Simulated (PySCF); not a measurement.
C$_{2}$H$_{7}$F$_{3}$GaN: excited-state calculation

C$_{2}$H$_{7}$F$_{3}$GaN (Ga(NHMe2)F3), computed with TDDFT PBE0/def2-SVPD, vertical, gas phase, core orbitals frozen in the response (PySCF 2.14.0).

The geometry comes from this level: PBE0-D3(BJ)/def2-SVP. It belongs to a series of runs on one base structure; here: donor: NH3 to NHMe2.

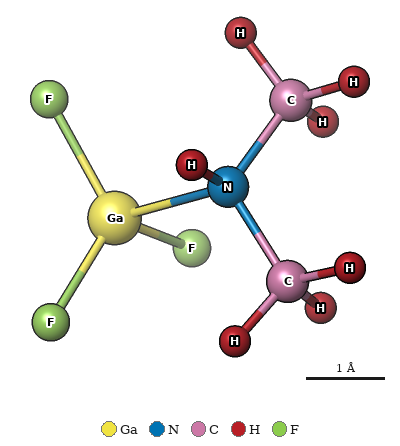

**Figure 1.** The input geometry (ball-and-stick view, seen at a tilt). Sticks mark near contacts. Bond lengths as drawn: C–H 1.10 Å, C–N 1.47 Å, F–Ga 1.76 Å, Ga–N 2.04 Å and H–N 1.02 Å.

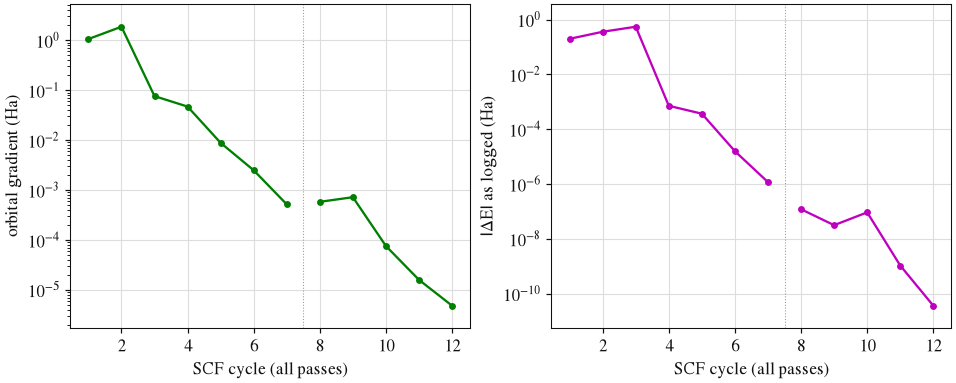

**Figure 2.** Convergence of the self-consistent field: orbital gradient and size of the energy change against the SCF cycle. The dotted line marks the change from a coarse to the final integration grid. The first 7 cycles use a coarse grid, the final grid takes over at cycle 8, and the field converges after 12 cycles in all.

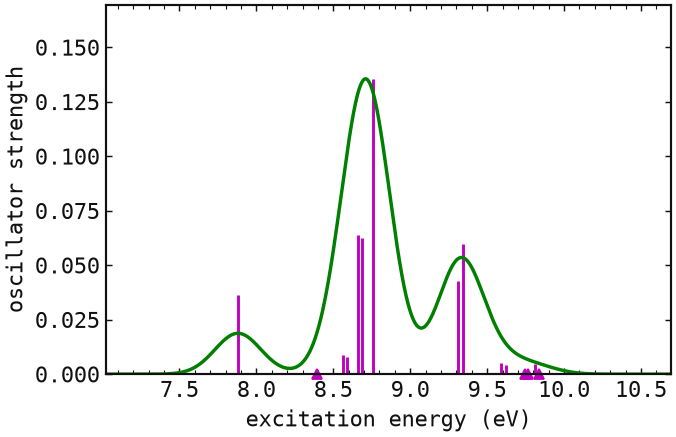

**Figure 3.** Computed excitations as sticks (degenerate states added up, dark ones marked on the axis), with a Gaussian envelope of 0.35 eV full width at half maximum, scaled to the tallest. Of the 15 states the lowest lies at 7.88 eV (f = 0.036); the strongest line is at 8.76 eV, or 142 nm (f = 0.136).

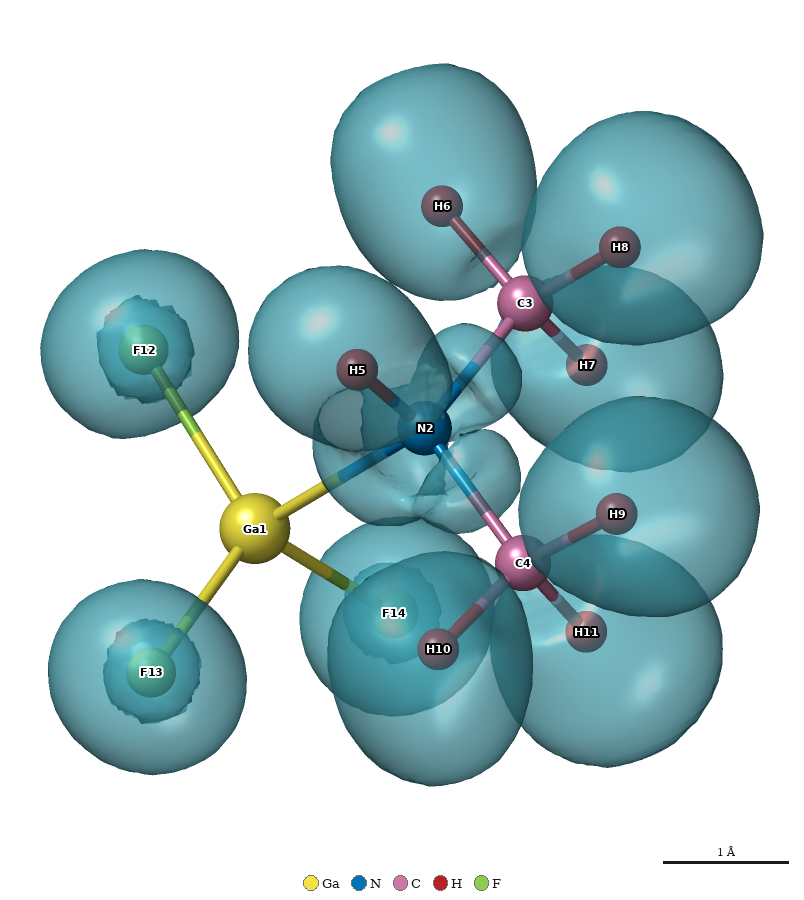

**Figure 4.** Isosurface of the electron localisation function at 0.75 (cyan), seen at a tilt. Core shells and regions of very low density are left out. Profiles from the grid: C–N (1.47 Å): the ELF peaks at about 0.95 between the atoms, which marks a shared electron pair. Ga–F (1.76 Å): the ELF peaks at about 0.85 in the valence shell of F, 0.5 Å from its nucleus, and is about 0.15 at the midpoint.

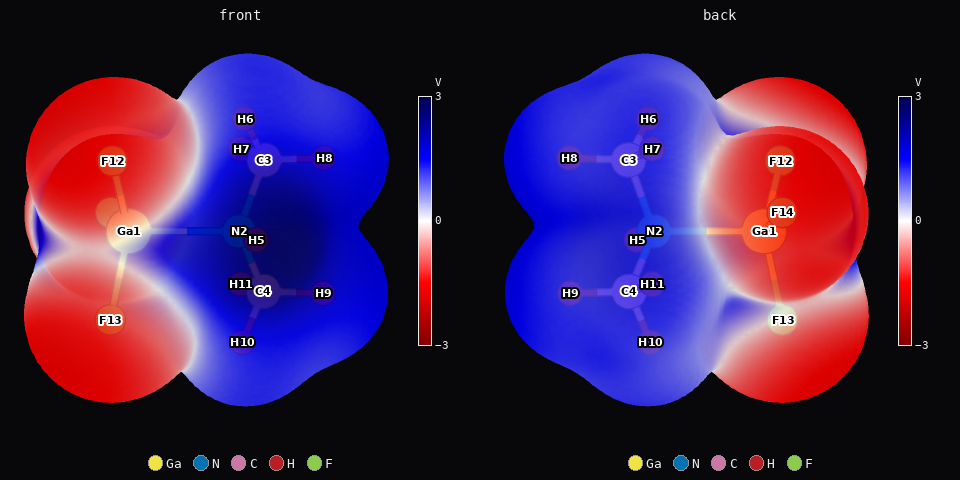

**Figure 5.** The electrostatic potential painted on the density surface at 0.002 e/bohr³, seen at a tilt and from behind; the colour scale runs from red (negative) to blue (positive). Its dipole moment is 6.60 D.

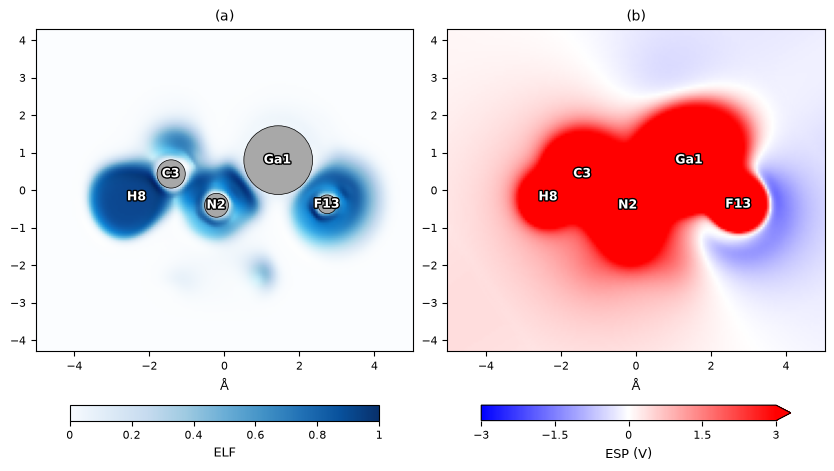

**Figure 6.** (a) ELF; (b) molecular electrostatic potential on the plane of atoms N2, Ga1 and F13. Grey discs, where drawn, cover atomic cores. C–N (1.47 Å): the ELF peaks at about 0.95 between the atoms, which marks localised, shared-pair bonding. Ga–F (1.76 Å): the ELF peaks at about 0.80 in the valence shell of F, 0.5 Å from its nucleus, and is about 0.15 at the midpoint. Ga–N (2.04 Å): the ELF peaks at about 0.95 in the valence shell of N, 0.6 Å from its nucleus, and is about 0.40 at the midpoint. C–H (1.10 Å): the ELF climbs to about 1 towards the hydrogen, as it does in any bond to H (a covalent bond by its length).

The input and output of the run follow.

## Input
```
{"job": {"kind": "uv", "xc": "PBE0", "basis": "def2-SVPD", "ip": false, "nstates": 15}, "charge": 0, "multiplicity": 1}
Ga     0.112357     0.230930    -1.744541
N      0.178414     0.343164     0.290470
C      0.994487    -0.763582     0.808586
C     -1.193732     0.366587     0.816551
H      0.637054     1.228400     0.514912
H      2.004506    -0.686693     0.384862
H      0.549245    -1.709493     0.471642
H      1.043479    -0.746930     1.908668
H     -1.202339     0.425610     1.916217
H     -1.723692     1.225813     0.385219
H     -1.703830    -0.551469     0.494215
F      1.819973     0.340933    -2.147294
F     -0.902790     1.609062    -2.145596
F     -0.632552    -1.356162    -1.910689
```

The first line tells a small driver script what to run in PySCF; the rest is the geometry in Å.

Command:
```bash
OMP_NUM_THREADS=1 python <driver script> task.json out
```

## What the program printed
```
coarse grid: 56104 points
cycle   1  E = -2358.2975789004  dE = -1.976e-01  |g| = 1.059e+00  |ddm| = 6.038e+00
cycle   2  E = -2357.9401597908  dE =  3.574e-01  |g| = 1.868e+00  |ddm| = 3.541e+00
cycle   3  E = -2358.4853327726  dE = -5.452e-01  |g| = 7.620e-02  |ddm| = 2.164e+00
cycle   4  E = -2358.4860442197  dE = -7.114e-04  |g| = 4.706e-02  |ddm| = 1.609e-01
cycle   5  E = -2358.4864109046  dE = -3.667e-04  |g| = 8.835e-03  |ddm| = 6.443e-02
cycle   6  E = -2358.4864266088  dE = -1.570e-05  |g| = 2.498e-03  |ddm| = 1.713e-02
cycle   7  E = -2358.4864277797  dE = -1.171e-06  |g| = 5.189e-04  |ddm| = 3.082e-03
final grid: 119120 points
cycle   8  E = -2358.4863438164  dE = -1.200e-07  |g| = 5.831e-04  |ddm| = 9.397e-03
cycle   9  E = -2358.4863437849  dE =  3.144e-08  |g| = 7.222e-04  |ddm| = 1.655e-03
cycle  10  E = -2358.4863438772  dE = -9.226e-08  |g| = 7.595e-05  |ddm| = 7.721e-04
cycle  11  E = -2358.4863438783  dE = -1.060e-09  |g| = 1.597e-05  |ddm| = 1.222e-04
cycle  12  E = -2358.4863438783  dE = -3.638e-11  |g| = 4.858e-06  |ddm| = 2.176e-05
converged SCF energy = -2358.4863438783

Static polarisability (au): isotropic 57.443, principal 52.584 59.326 60.419

Singlet excitations
state   eV       nm        f      main configurations
  1   7.8805    157.3   0.03633   H->L 0.97
  2   8.3961    147.7   0.00000   H-1->L 0.86, H-1->L+1 0.10
  3   8.5619    144.8   0.00902   H-2->L 0.57, H-5->L 0.31
  4   8.5919    144.3   0.00772   H-3->L 0.51, H-4->L 0.33
  5   8.6596    143.2   0.06383   H-4->L 0.52, H-3->L 0.33
  6   8.6869    142.7   0.06255   H-5->L 0.54, H-2->L 0.31
  7   8.7557    141.6   0.13557   H->L+1 0.83, H-6->L 0.09
  8   9.3098    133.2   0.04266   H->L+2 0.84
  9   9.3427    132.7   0.05983   H-6->L 0.77, H->L+2 0.10
 10   9.5883    129.3   0.00511   H->L+3 0.89
 11   9.6236    128.8   0.00401   H-1->L+1 0.73, H-1->L 0.10
 12   9.7451    127.2   0.00032   H-2->L+1 0.51, H-9->L 0.17
 13   9.7682    126.9   0.00089   H-3->L+1 0.60, H-8->L 0.12, H-7->L 0.11
 14   9.8089    126.4   0.00480   H-4->L+1 0.65, H-4->L 0.08
 15   9.8382    126.0   0.00075   H-5->L+1 0.69, H-5->L 0.09, H-2->L+1 0.08

Triplet excitations (Tamm-Dancoff, eV): 7.4997 8.0991 8.1722 8.1785
```

## Key numbers

| quantity | value |
| --- | --- |
| outcome | converged |
| total energy | −2358.486344 hartree |
| HOMO | −9.72 eV |
| LUMO | −0.58 eV |
| dipole moment | 6.60 D |
| mean polarisability | 57.44 a.u. |
| lowest singlet excitation | 7.88 eV |
| hardware | 1 CPU thread, shared host |
| wall time | 70 s |
| peak memory | 0.95 GiB |

## Notes

Spin–orbit coupling is left out, which matters for the heavy atoms.

Hardware: one thread of Arm Neoverse V1. The machine was shared with other jobs.
